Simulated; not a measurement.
# Charge states of Co_C in C

Co on a C site (Co_C) in C (Fd3̄m), in a supercell of 128 atoms. The total energies were computed with PBEsol. Formation energies are given with chemical potentials of the pure elements. The solid line is the lowest formation energy, dotted lines continue each charge state, and the slope is the charge.

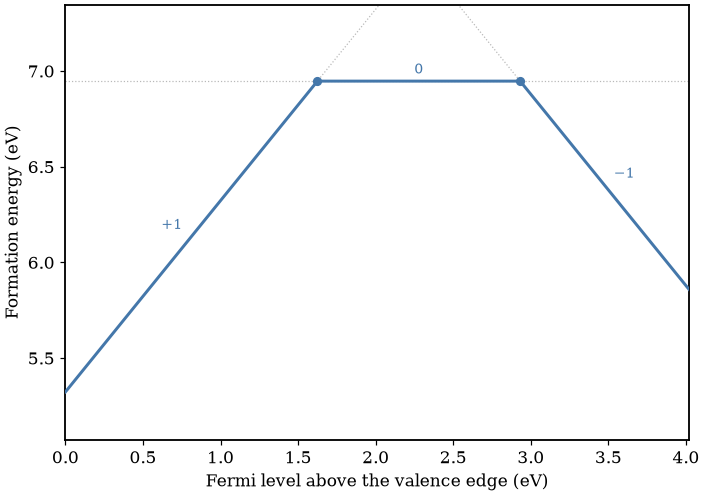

As the Fermi level rises through the gap, the lowest state goes +1 → 0 → −1. The transition levels are ε(+1/0) = 1.62 eV and ε(0/−1) = 2.93 eV above the valence edge.

| charge state | formation energy at the valence edge (eV) | at the conduction edge (eV) |
| --- | --- | --- |
| +1 | 5.32 | 9.34 |
| 0 | 6.95 | 6.95 |
| −1 | 9.88 | 5.86 |

Charge states from +1 to −1 were run. Charged states carry corrections for the periodic images and the potential's zero, of up to 0.52 eV. The gap of 4.02 eV is that of PBEsol, which is as a rule too small; with a hybrid functional levels can move by an eV or more too. The chemical potential of Co is that of the pure element; where a compound with the host's elements holds it more firmly, the true limit is lower, which raises all these energies alike and leaves the levels alone.

Measured cost of this study's runs, whether or not they are used above, all on 4 threads of Arm Neoverse V1, shared host:

| run | level | formula | atoms | charge | k-mesh | cutoff | runs | wall time |
| --- | --- | --- | --- | --- | --- | --- | --- | --- |
| relaxation of atoms | PBEsol | CoC127 | 128 | -1 | 1×1×1 | 420 eV | 1 | 7.7 min |
| relaxation of atoms | PBEsol, spin-polarised | CoC127 | 128 | -1 | 1×1×1 | 420 eV | 1 | 5.6 min |
| relaxation of atoms | PBEsol, spin-polarised | CoC127 | 128 | 0 | 1×1×1 | 420 eV | 1 | 7.5 min |
| relaxation of atoms | PBEsol | CoC127 | 128 | +1 | 1×1×1 | 420 eV | 1 | 2.5 min |
| relaxation of atoms | PBEsol, spin-polarised | CoC127 | 128 | +1 | 1×1×1 | 420 eV | 1 | 11 min |
| relaxation of atoms and bands | PBEsol | C | 2 | 0 | 4×4×4 | 420 eV | 1 | 0.64 s |
| SCF, from a saved state | PBEsol | CoC127 | 128 | -1 | 2×2×2 | 420 eV | 1 | 2.6 min |
| SCF, from a saved state | PBEsol, spin-polarised | CoC127 | 128 | 0 | 2×2×2 | 420 eV | 4 | 2.5 to 5.2 min each |
| SCF and fields at the nuclei, from a saved state | PBEsol, spin-polarised | CoC127 | 128 | -1 | 2×2×2 | 420 eV | 1 | 5.6 min |
| SCF and fields at the nuclei, from a saved state | PBEsol, spin-polarised | CoC127 | 128 | 0 | 2×2×2 | 420 eV | 1 | 4.8 min |
| SCF, from a saved state | PBEsol | CoC127 | 128 | +1 | 2×2×2 | 420 eV | 1 | 58 s |
| SCF and fields at the nuclei, from a saved state | PBEsol, spin-polarised | CoC127 | 128 | +1 | 2×2×2 | 420 eV | 1 | 5.3 min |
| SCF and bands | PBEsol | C | 2 | 0 | 8×8×8 | 420 eV | 1 | 0.67 s |
| place-levels (post-processing) | PBEsol | CoC127 | 128 | 0 | – | – | 1 | 0.99 s |

Each time is that of one step. Some steps read the files of earlier runs, which need not all be listed here.
